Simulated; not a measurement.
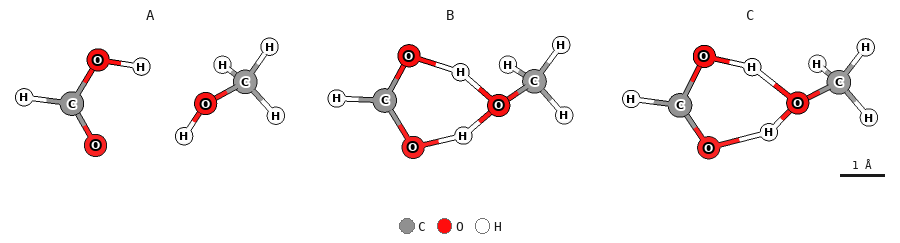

3 geometries from one relaxation of C₂H₆O₃, in shuffled order. Style: ball-and-stick. Shown from a free direction.

The run prepares the start of a later molecular dynamics calculation, from a guessed geometry.

Theory: RKS PBE0-D4/STO-3G. Settings: no spin polarisation; force threshold 0.02 eV/Å; at most 40 steps.

### Put them in the order of the run, from the start to the converged end.

A, C, B. They are steps 0, 2, 10, at +1.336 eV, +0.217 eV relative to the last. After 9 accepted moves (10 points after the start) the energy has fallen by 1.336 eV. Largest force component: 5.1 eV/Å at the start, 0.0029 eV/Å at the end. The line search rejected the trial step at point 3 of the run, counted from 0. The largest move after the best rigid fit is that of an H atom, 0.48 Å. Largest moves by element: H 0.48 Å, O 0.41 Å, C 0.31 Å. Among the contacts that change: H–O 2.066 → 1.237 Å, H–O 1.727 → 1.174 Å, H–O 1.002 → 1.237 Å, H–O 0.974 → 1.174 Å. New bonds form: H–O (1.73 → 1.17 Å), H–O (2.07 → 1.24 Å). Bond angles that change, for instance: C–O–H 109.7° → 101.0°, O–C–H 111.1° → 117.8°, O–C–H 123.2° → 117.8°.

Limits of the set-up: STO-3G is a minimal basis, so the numbers are rough.

The PBE0-D4/STO-3G relaxation behind this (11 atoms in its input) took 16 s of wall time on one thread of Arm Neoverse V2, with a peak memory of 0.096 GiB. Launch command: `dft run input.yaml --threads 1 --pin off --max-ram 2048MiB --backend cpu --events-out ev --progress --plain --runs-dir out`. The host was shared with other jobs. The program was a development build.
